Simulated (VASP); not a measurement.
# 1T-SnS2 monolayer under biaxial strain, part 2 of 7

Aim: strain 1T-SnS2 monolayer in both directions of its plane and follow energy, thickness and gap.

VASP 6.6.1, plane waves and PAW; the level of theory is named at each step.

So far, gap on the k-mesh (eV): step 2 (relaxing the monolayer) 1.64.

### 4. Potential and states of the slab

Level of this step: PBE with D3(BJ); plane waves and PAW (Sn, S) (VASP).

A static run writes the electrostatic potential without exchange and correlation (LVHAR), which is flat in the vacuum and gives the level to count from. The dipole correction cancels the field that unlike faces would set up across the vacuum.

INCAR

```
SYSTEM = SnS2
PREC = Normal
ENCUT = 350
EDIFF = 1E-06
NELM = 120
ISMEAR = 0
SIGMA = 0.03
LREAL = .FALSE.
ALGO = Fast
GGA = PE
IVDW = 12
NBANDS = 14
LORBIT = 11
LWAVE = .FALSE.
LCHARG = .TRUE.
IDIPOL = 3
LDIPOL = .TRUE.
DIPOL = 0.5 0.5 0.5
LVHAR = .TRUE.
LVACPOTAV = .TRUE.
NEDOS = 1500
LELF = .TRUE.
```

POSCAR

```
SnS2
1.0
    3.6605172478      0.0000000000      0.0000000000
   -1.8302586239      3.1701009276      0.0000000000
    0.0000000000      0.0000000000     22.0000000000
Sn S
1 2
Direct
    0.0000000000      0.0000000000      0.5000000000
    0.3333333333      0.6666666667      0.4325208170
    0.6666666667      0.3333333333      0.5674791830
```

KPOINTS

```
Automatic mesh
0
Gamma
9 9 1
0 0 0
```

KPOINTS_OPT

```
Line mode
14
Line-mode
Reciprocal
  0.00000000   0.00000000   0.00000000 GAMMA
  0.50000000   0.00000000   0.00000000 M

  0.50000000   0.00000000   0.00000000 M
  0.33333333   0.33333333   0.00000000 K

  0.33333333   0.33333333   0.00000000 K
  0.00000000   0.00000000   0.00000000 GAMMA
```

The projector-augmented-wave data sets are Sn and S (PBE family, release 64).

Command:

```bash
> mpirun -np 4 vasp_std
```

The program printed:

```text
[banner, memory and clock lines left out]
running    4 mpi-ranks, on    1 nodes
 distrk:  each k-point on    4 cores,    1 groups
 distr:  one band on    1 cores,    4 groups

 POSCAR found type information on POSCAR SnS
 POSCAR found :  2 types and       3 ions
 LDA part: xc-table for (Slater+PW92), standard interpolation
|                                                                             |
|           W    W    AA    RRRRR   N    N  II  N    N   GGGG   !!!           |
|           W    W   A  A   R    R  NN   N  II  NN   N  G    G  !!!           |
|           W    W  A    A  R    R  N N  N  II  N N  N  G       !!!           |
|           W WW W  AAAAAA  RRRRR   N  N N  II  N  N N  G  GGG   !            |
|           WW  WW  A    A  R   R   N   NN  II  N   NN  G    G                |
|           W    W  A    A  R    R  N    N  II  N    N   GGGG   !!!           |
|                                                                             |
|     The number of bands has been changed from the values supplied in        |
|     The orbitals not found in the WAVECAR file will be initialized with     |
|     random numbers, which is usually adequate. For correlated               |
|     calculations, however, you should redo the groundstate calculation.     |
|     I found NBANDS = 14. Now, NBANDS = 16.                                  |
|                                                                             |

 POSCAR, INCAR and KPOINTS ok, starting setup
 FFT: planning ... GRIDC
 FFT: planning ... GRID_SOFT
 FFT: planning ... GRID
 WAVECAR not read
 entering main loop
       N       E                     dE             d eps       ncg     rms          rms(c)
DAV:   1     0.988399645215E+02    0.98840E+02   -0.39289E+03   392   0.508E+02
DAV:   2    -0.116224888021E+01   -0.10000E+03   -0.91014E+02   616   0.121E+02
DAV:   3    -0.135232042823E+02   -0.12361E+02   -0.12175E+02   520   0.503E+01
DAV:   4    -0.138079640235E+02   -0.28476E+00   -0.28451E+00   448   0.972E+00
DAV:   5    -0.138151044799E+02   -0.71405E-02   -0.71399E-02   552   0.156E+00    0.827E+00
RMM:   6    -0.133054699075E+02    0.50963E+00   -0.60039E-01   450   0.317E+00    0.563E+00
RMM:   7    -0.132619454660E+02    0.43524E-01   -0.48518E-01   457   0.304E+00    0.127E+00
RMM:   8    -0.132379320871E+02    0.24013E-01   -0.67883E-02   454   0.137E+00    0.229E-01
RMM:   9    -0.132380785524E+02   -0.14647E-03   -0.66237E-03   496   0.553E-01    0.130E-01
RMM:  10    -0.132380996189E+02   -0.21067E-04   -0.12318E-03   527   0.221E-01    0.454E-02
RMM:  11    -0.132381941349E+02   -0.94516E-04   -0.25629E-04   508   0.975E-02    0.749E-02
RMM:  12    -0.132381880054E+02    0.61295E-05   -0.77639E-05   487   0.553E-02    0.121E-02
RMM:  13    -0.132382074093E+02   -0.19404E-04   -0.27091E-05   534   0.294E-02    0.706E-03
RMM:  14    -0.132382311992E+02   -0.23790E-04   -0.48720E-06   466   0.123E-02    0.210E-03
RMM:  15    -0.132382697550E+02   -0.38556E-04   -0.51256E-06   475   0.927E-03    0.678E-03
RMM:  16    -0.132382864915E+02   -0.16737E-04   -0.28991E-06   463   0.608E-03    0.640E-03
RMM:  17    -0.132382953073E+02   -0.88157E-05   -0.94020E-07   421   0.453E-03    0.145E-03
RMM:  18    -0.132382960219E+02   -0.71467E-06   -0.15679E-07   355   0.187E-03
|                                                                             |
|           W    W    AA    RRRRR   N    N  II  N    N   GGGG   !!!           |
|           W    W   A  A   R    R  NN   N  II  NN   N  G    G  !!!           |
|           W    W  A    A  R    R  N N  N  II  N N  N  G       !!!           |
|           W WW W  AAAAAA  RRRRR   N  N N  II  N  N N  G  GGG   !            |
|           WW  WW  A    A  R   R   N   NN  II  N   NN  G    G                |
|           W    W  A    A  R    R  N    N  II  N    N   GGGG   !!!           |
|                                                                             |
|     Did not find any points to average over, which means that no vacuum     |
|     field-free region was found. Please increase the size of  your cell     |
|     in the dimension of the dipole correction to obtain accurate            |
|     workfunction values.                                                    |
|                                                                             |

   1 F= -.13936180E+02 E0= -.13936180E+02  d E =-.101190E-12
 Start KPOINTS_OPT (optional k-point list driver)
k-point batch [1-12\42]
       N       E                     dE             ncg
DAV:   1    -0.435588165196E+03   -0.22325E+04      400
DAV:   2    -0.149060536448E+04   -0.10550E+04      600
DAV:   3    -0.162240381625E+04   -0.13180E+03      560
DAV:   4    -0.162526162120E+04   -0.28578E+01      416
DAV:   5    -0.162534366348E+04   -0.82042E-01      552
DAV:   6    -0.162534646053E+04   -0.27970E-02      496
DAV:   7    -0.162534651403E+04   -0.53504E-04      584
DAV:   8    -0.162534651511E+04   -0.10767E-05      424
DAV:   9    -0.162534651514E+04   -0.30674E-07      304
[...]
k-point batch [37-42\42]
       N       E                     dE             ncg
DAV:   1     0.177746804832E+04   -0.47471E+03      192
DAV:   2     0.128379515923E+04   -0.49367E+03      320
DAV:   3     0.121492336590E+04   -0.68872E+02      288
DAV:   4     0.121357383334E+04   -0.13495E+01      200
DAV:   5     0.121353188445E+04   -0.41949E-01      296
DAV:   6     0.121353030961E+04   -0.15748E-02      280
DAV:   7     0.121353027053E+04   -0.39084E-04      304
DAV:   8     0.121353027031E+04   -0.21979E-06      208
```

Elapsed: 15 s, on 4 MPI ranks of Intel Xeon Platinum 8559C (Emerald Rapids), shared host; peak memory 0.56 GiB.

OUTCAR, selected parts (step 4):

```text
The static configuration has the point symmetry D_3d.

 Found     12 irreducible k-points:

   k-points           NKPTS =     12   k-points in BZ     NKDIM =     12   number of bands    NBANDS=     16

   NELECT =      16.0000    total number of electrons

 E-fermi :  -3.8970

 k-point     1 :       0.0000    0.0000    0.0000
  band No.  band energies     occupation
    ...
      4      -4.9166      2.00000
      5      -4.5004      2.00000
      6      -4.5004      2.00000
      7      -4.1281      2.00000
      8      -4.1281      2.00000
      9      -1.5736      0.00000
     10      -0.1589      0.00000
     11       1.4504      0.00000
     12       1.4504      0.00000
     13       2.3075      0.00000
    ...

 k-point     2 :       0.1111    0.0000    0.0000
  band No.  band energies     occupation
    ...
      4      -5.4207      2.00000
      5      -4.8603      2.00000
      6      -4.8508      2.00000
      7      -4.6349      2.00000
      8      -4.0416      2.00000
      9      -1.1476      0.00000
     10       0.4409      0.00000
     11       1.2986      0.00000
     12       1.7418      0.00000
     13       2.4641      0.00000
    ...

 Edisp (eV)   -0.69788

  Total      -0.01846    -0.01846    -0.01900     0.00000     0.00000     0.00000
  in kB      -0.11584    -0.11584    -0.11923     0.00000     0.00000     0.00000
  external pressure =       -0.12 kB  Pullay stress =        0.00 kB

 POSITION                                       TOTAL-FORCE (eV/Angst)
 -----------------------------------------------------------------------------------
      0.00000      0.00000     11.00000        -0.000000      0.000000      0.000000
     -0.00000      2.11340      9.51546         0.000000      0.000000      0.003951
      1.83026      1.05670     12.48454         0.000000     -0.000000     -0.003951
 -----------------------------------------------------------------------------------
    total drift:                                0.000000      0.000000      0.000000

  FREE ENERGIE OF THE ION-ELECTRON SYSTEM (eV)
  ---------------------------------------------------
  free  energy   TOTEN  =       -13.9361802695 eV

  energy  without entropy=      -13.9361802695  energy(sigma->0) =      -13.93618027

 vacuum level on the upper side and lower side of the slab         2.717         2.717

[... 9 parts as in an earlier step ...]

[... 5 further parts left out ...]
```

This step gave:

```yaml
electronic_cycles: 18
fermi_energy: -3.897 eV
least_gap_on_mesh_and_path: 1.577 eV
least_direct_gap_on_mesh_and_path: 1.843 eV
vacuum_levels: 2.717, 2.717 eV
ionisation_potentials_of_the_upper_and_lower_face: 6.755, 6.755 eV
electron_affinities_of_the_upper_and_lower_face: 5.178, 5.178 eV
```

The electronic bands at the labelled points (eV, zero at the valence-band top; v1 is the highest filled band, c1 the lowest empty one):

```
point     v4     v3     v2     v1    c1    c2    c3    c4
    Γ  -0.46  -0.46  -0.09  -0.09  2.46  3.88  5.49  5.49
    M  -2.20  -2.04  -0.53  -0.27  1.58  4.80  6.32  6.35
    K  -3.55  -3.13  -0.67  -0.67  2.66  6.13  6.13  7.58
    Γ  -0.46  -0.46  -0.09  -0.09  2.46  3.88  5.49  5.49
```

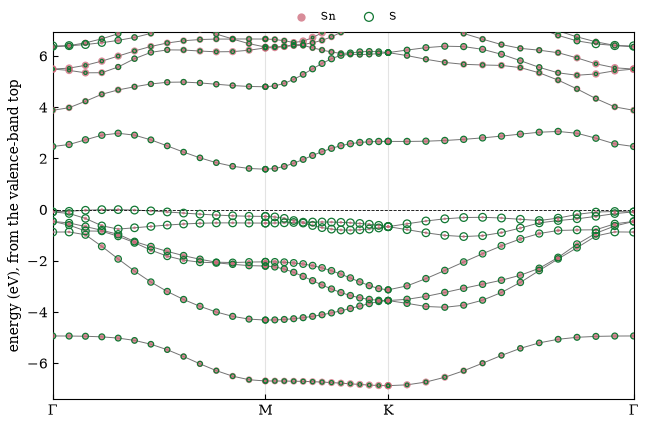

Electronic bands along the path; dots are coloured as in the legend, and their area grows with the weight.

Zero at the Fermi level. Table of planar average of the electrostatic potential by height:

| height (Å) | planar average of the electrostatic potential (eV) |
| --- | --- |
| 0 | 6.61 |
| 2 | 6.61 |
| 4 | 6.61 |
| 6 | 6.61 |
| 8 | 6.26 |
| 10 | -6.57 |
| 12 | -6.57 |
| 14 | 6.26 |
| 16 | 6.61 |
| 18 | 6.61 |
| 20 | 6.61 |

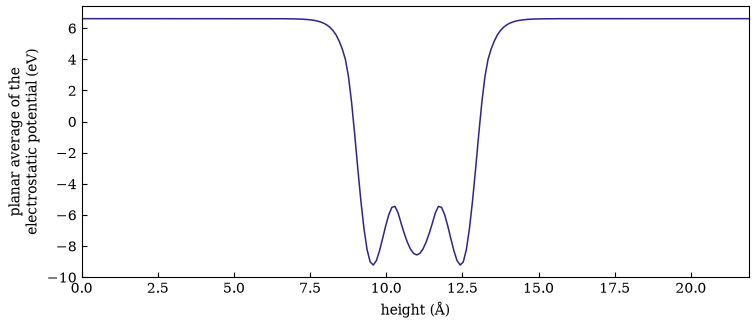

Planar average of the electrostatic potential against height.

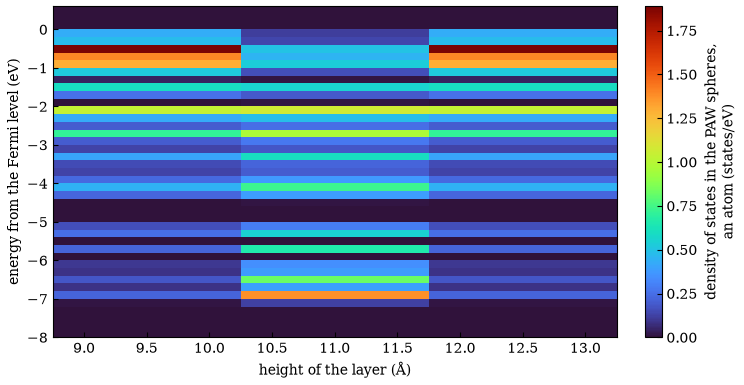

Density of states in the PAW spheres, an atom over height of the layer and energy from the Fermi level.

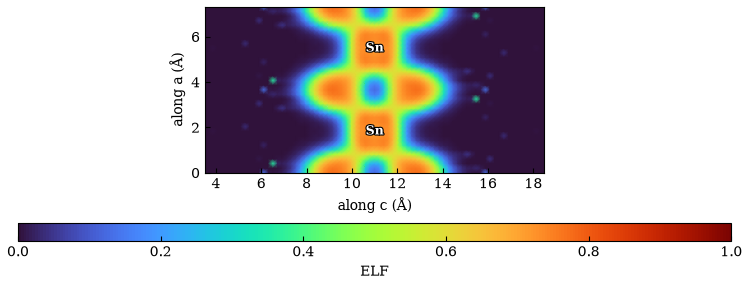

ELF in the ca plane at fractional y = 0.000, with atoms of Sn within 0.2 Å of it. It is the smooth field of the valence electrons, not physical close to the nuclei. The map starts off the cell's origin, so that atoms lie inside it. The far vacuum is left out of the map.

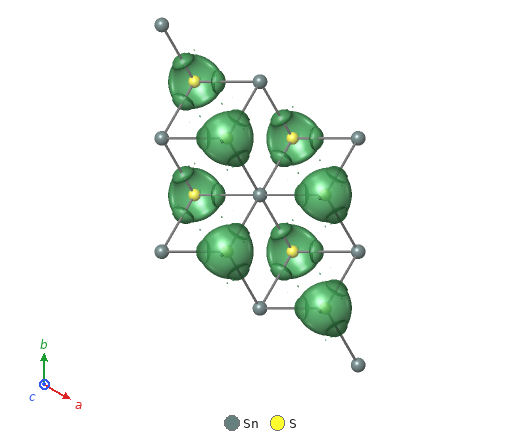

Surface of ELF = 0.85. 2×2×1 cells are drawn.

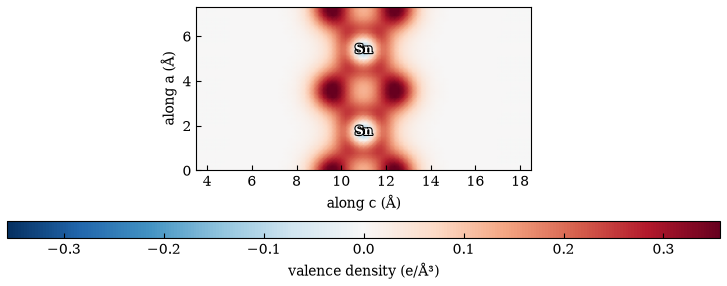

Valence density in the ca plane at fractional y = 0.000, with atoms of Sn within 0.2 Å of it. It is the smooth field of the valence electrons, not physical close to the nuclei. The map starts off the cell's origin, so that atoms lie inside it. The far vacuum is left out of the map.

The map of layer states is cut here 0.5 eV above the Fermi level, so it leaves out the states above that.

The vacuum level lies 6.76 eV above the highest filled level at the upper face; both faces agree, as the slab has next to no dipole.

The program found no field-free point at its default tolerance, but its printed level agrees with the flat part of the planar average.

### 5. Strained, atoms relaxed, biaxial strain -0.04

The cell is held at the strained lattice, and the atoms relax in it.

INCAR

```
SYSTEM = SnS2
PREC = Normal
ENCUT = 350
EDIFF = 1E-06
NELM = 120
ISMEAR = 0
SIGMA = 0.03
LREAL = .FALSE.
ALGO = Fast
GGA = PE
IVDW = 12
NBANDS = 14
LORBIT = 11
LWAVE = .FALSE.
LCHARG = .FALSE.
KPAR = 4
IBRION = 2
NSW = 30
ISIF = 2
EDIFFG = -0.015
POTIM = 0.4
MAXMIX = 40
IDIPOL = 3
LDIPOL = .TRUE.
DIPOL = 0.5 0.5 0.5
```

POSCAR

```
SnS2
1.0
    3.5140965579      0.0000000000      0.0000000000
   -1.7570482789      3.0432968905      0.0000000000
    0.0000000000      0.0000000000     22.0000000000
Sn S
1 2
Direct
    0.0000000000      0.0000000000      0.5000000000
    0.3333333333      0.6666666667      0.4325208170
    0.6666666667      0.3333333333      0.5674791830
```

KPOINTS is that of step 4.

Command:

```bash
> mpirun -np 4 vasp_std
```

The program printed:

```text
[... set-up lines as in an earlier step ...]
 entering main loop
       N       E                     dE             d eps       ncg     rms          rms(c)
DAV:   1     0.107908531126E+03    0.10791E+03   -0.41418E+03   336   0.595E+02
DAV:   2    -0.601492039977E+00   -0.10851E+03   -0.10090E+03   576   0.140E+02
DAV:   3    -0.132831910427E+02   -0.12682E+02   -0.12529E+02   432   0.575E+01
DAV:   4    -0.136264586589E+02   -0.34327E+00   -0.34240E+00   472   0.115E+01
DAV:   5    -0.136350821311E+02   -0.86235E-02   -0.86219E-02   452   0.188E+00    0.958E+00
RMM:   6    -0.131172395058E+02    0.51784E+00   -0.60488E-01   336   0.371E+00    0.639E+00
RMM:   7    -0.130548226190E+02    0.62417E-01   -0.68301E-01   336   0.411E+00    0.122E+00
RMM:   8    -0.130230803613E+02    0.31742E-01   -0.10093E-01   336   0.190E+00    0.276E-01
RMM:   9    -0.130233161433E+02   -0.23578E-03   -0.94657E-03   336   0.729E-01    0.148E-01
RMM:  10    -0.130232263311E+02    0.89812E-04   -0.15143E-03   351   0.278E-01    0.420E-02
RMM:  11    -0.130233391565E+02   -0.11283E-03   -0.37801E-04   340   0.128E-01    0.618E-02
RMM:  12    -0.130233557578E+02   -0.16601E-04   -0.94253E-05   348   0.679E-02    0.946E-03
RMM:  13    -0.130233883478E+02   -0.32590E-04   -0.34140E-05   364   0.343E-02    0.807E-03
RMM:  14    -0.130234716849E+02   -0.83337E-04   -0.14270E-05   321   0.187E-02    0.827E-03
RMM:  15    -0.130235110888E+02   -0.39404E-04   -0.62780E-06   291   0.113E-02    0.526E-03
RMM:  16    -0.130235627429E+02   -0.51654E-04   -0.45675E-06   273   0.830E-03    0.181E-03
RMM:  17    -0.130235687943E+02   -0.60513E-05   -0.79020E-07   244   0.403E-03    0.765E-04
RMM:  18    -0.130235765698E+02   -0.77755E-05   -0.35402E-07   242   0.281E-03    0.905E-04
RMM:  19    -0.130235788028E+02   -0.22330E-05   -0.10460E-07   176   0.155E-03    0.645E-04
RMM:  20    -0.130235790961E+02   -0.29332E-06   -0.20178E-08   149   0.117E-03
   1 F= -.13785066E+02 E0= -.13785066E+02  d E =-.137851E+02
 curvature:   0.00 expect dE= 0.000E+00 dE for cont linesearch  0.000E+00
 trial: gam= 0.00000 g(F)=  0.350E-01 g(S)=  0.000E+00 ort = 0.000E+00 (trialstep = 0.100E+01)
 search vector abs. value=  0.350E-01
 bond charge predicted
       N       E                     dE             d eps       ncg     rms          rms(c)
DAV:   1    -0.130482718630E+02   -0.24693E-01   -0.13428E+00   360   0.631E+00    0.695E-01
RMM:   2    -0.130522689253E+02   -0.39971E-02   -0.57643E-02   336   0.164E+00    0.504E-01
RMM:   3    -0.130530348138E+02   -0.76589E-03   -0.87052E-03   336   0.704E-01    0.215E-01
RMM:   4    -0.130533927016E+02   -0.35789E-03   -0.18083E-03   347   0.324E-01    0.155E-01
RMM:   5    -0.130533974929E+02   -0.47913E-05   -0.11147E-03   338   0.206E-01    0.533E-02
RMM:   6    -0.130534289088E+02   -0.31416E-04   -0.21722E-04   358   0.101E-01    0.415E-02
RMM:   7    -0.130534329537E+02   -0.40449E-05   -0.58067E-05   338   0.471E-02    0.169E-02
RMM:   8    -0.130534453962E+02   -0.12443E-04   -0.12661E-05   325   0.218E-02    0.214E-03
RMM:   9    -0.130534587523E+02   -0.13356E-04   -0.18193E-06   252   0.828E-03    0.327E-03
RMM:  10    -0.130534633910E+02   -0.46386E-05   -0.52189E-07   238   0.477E-03    0.200E-03
RMM:  11    -0.130534702006E+02   -0.68096E-05   -0.22616E-07   231   0.284E-03    0.104E-03
RMM:  12    -0.130534706224E+02   -0.42175E-06   -0.12291E-07   221   0.209E-03
   2 F= -.13810727E+02 E0= -.13810727E+02  d E =-.256609E-01
 trial-energy change:   -0.025661  1 .order   -0.025780   -0.034958   -0.016603
 step:   1.9804(harm=  1.9045)  dis= 0.05144  next Energy=   -13.818752 (dE=-0.337E-01)
 bond charge predicted
       N       E                     dE             d eps       ncg     rms          rms(c)
DAV:   1    -0.130604271490E+02   -0.69569E-02   -0.12879E+00   360   0.617E+00    0.683E-01
RMM:   2    -0.130642235883E+02   -0.37964E-02   -0.51762E-02   336   0.157E+00    0.161E-01
RMM:   3    -0.130651781627E+02   -0.95457E-03   -0.91204E-03   339   0.697E-01    0.820E-02
RMM:   4    -0.130653372432E+02   -0.15908E-03   -0.17387E-03   357   0.320E-01    0.431E-02
RMM:   5    -0.130653786184E+02   -0.41375E-04   -0.34400E-04   359   0.131E-01    0.327E-02
RMM:   6    -0.130653840004E+02   -0.53820E-05   -0.66033E-05   349   0.524E-02    0.807E-03
RMM:   7    -0.130653856117E+02   -0.16113E-05   -0.16888E-05   323   0.237E-02    0.499E-03
RMM:   8    -0.130653856950E+02   -0.83365E-07   -0.88460E-07   248   0.657E-03
   3 F= -.13818459E+02 E0= -.13818459E+02  d E =-.333927E-01
 curvature:  -0.95 expect dE=-0.896E-05 dE for cont linesearch -0.896E-05
 trial: gam= 0.00000 g(F)=  0.947E-05 g(S)=  0.000E+00 ort =-0.575E-03 (trialstep = 0.120E+01)
 search vector abs. value=  0.947E-05
 reached required accuracy - stopping structural energy minimisation
```

Elapsed: 10 s, on 4 MPI ranks; peak memory 0.74 GiB.

Parts of OUTCAR (step 5):

```text
   ENCUT  =  350.0 eV  25.72 Ry    5.07 a.u.   5.36  5.36 33.56*2*pi/ulx,y,z

   NELECT =      16.0000    total number of electrons

 Edisp (eV)   -0.75726

 E-fermi :  -3.2717

 k-point     1 :       0.0000    0.0000    0.0000
  band No.  band energies     occupation
    ...
      4      -5.0525      2.00000
      5      -3.8824      2.00000
      6      -3.8824      2.00000
      7      -3.4920      2.00000
      8      -3.4920      2.00000
      9      -0.6823      0.00000
     10       0.7064      0.00000
     11       2.2859      0.00000
     12       2.2859      0.00000
     13       2.5493      0.00000
    ...

 Edisp (eV)   -0.75307

  Total       2.96650     2.96650    -0.04876     0.00000     0.00000    -0.00000
  in kB      20.20109    20.20109    -0.33201     0.00000     0.00000    -0.00000
  external pressure =       13.36 kB  Pullay stress =        0.00 kB

 POSITION                                       TOTAL-FORCE (eV/Angst)
 -----------------------------------------------------------------------------------
      0.00000      0.00000     11.00000         0.000000      0.000000      0.000000
     -0.00000      2.02886      9.46402         0.000000     -0.000000      0.011077
      1.75705      1.01443     12.53598        -0.000000      0.000000     -0.011077
 -----------------------------------------------------------------------------------
    total drift:                                0.000000     -0.000000      0.000000

  FREE ENERGIE OF THE ION-ELECTRON SYSTEM (eV)
  ---------------------------------------------------
  free  energy   TOTEN  =       -13.8184585486 eV

  energy  without entropy=      -13.8184585486  energy(sigma->0) =      -13.81845855

 vacuum level on the upper side and lower side of the slab         2.800         2.800

[... 4 parts as in an earlier step ...]

[... 14 further parts left out ...]
```

The steps of the relaxation:

| step | energy less that of the first step (eV) | largest force (eV/Å) |
| --- | --- | --- |
| 1 | 0.0000 | 0.6730 |
| 2 | -0.0257 | 0.3196 |
| 3 | -0.0334 | 0.0111 |

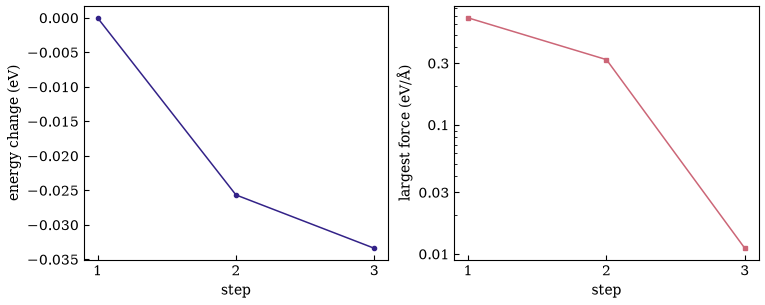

Energy and largest force along the relaxation.

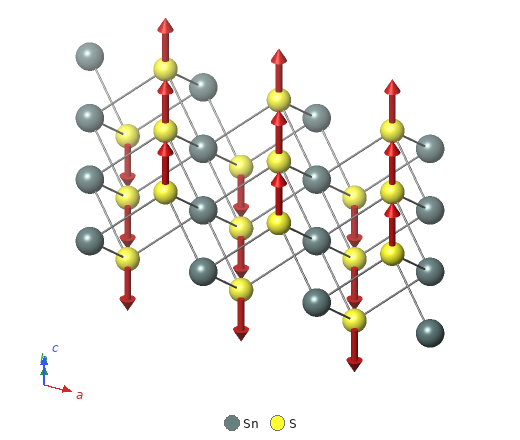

Displacements in the relaxation, exaggerated; the longest in the cell stands for 0.05 Å. 3×3×1 cells are drawn. Some periodic images of atoms are drawn too.

The atoms that moved most (Å):

```
atom     dx     dy      dz  length
  S3  0.000  0.000   0.051   0.051
  S2  0.000  0.000  -0.051   0.051
```

The relaxed structure:

```
Sn S
1.0
     3.51410    0.00000    0.00000
    -1.75705    3.04330    0.00000
     0.00000    0.00000   22.00000
Sn S
1 2
Cartesian
  0.0000 0.0000 11.0000
  0.0000 2.0289 9.4640
  1.7570 1.0144 12.5360
```

Numbers from this step:

```
electronic cycles              : 40
free energy (TOTEN)            : -13.82 eV
Fermi energy                   : -3.272 eV
gap on the k-mesh              : 1.494 eV
least direct gap on the k-mesh : 1.903 eV
```

The run ended after 3 ionic steps, 0.033 eV below its first step, once the forces on the free atoms met EDIFFG = -0.015.

[end of part 2 of 7]

[Lines on the potential files, build, host, timing and source positions are cut from VASP's logs without a mark.]

[Logs are printed without paths, hosts, clocks, repeated set-up lines and the standing remarks that a program may print on its own settings, such as how far it seeks lower states.]

[Hosts, paths, dates, database ids (printed as entryN), source tags and the programs' standing remarks are cut or masked in the printed files.]

[Runs that stopped without an error message from VASP are left out.]

[In band tables of VASP the shares of atoms and orbitals are scaled to a sum of 1 inside the atoms' spheres.]
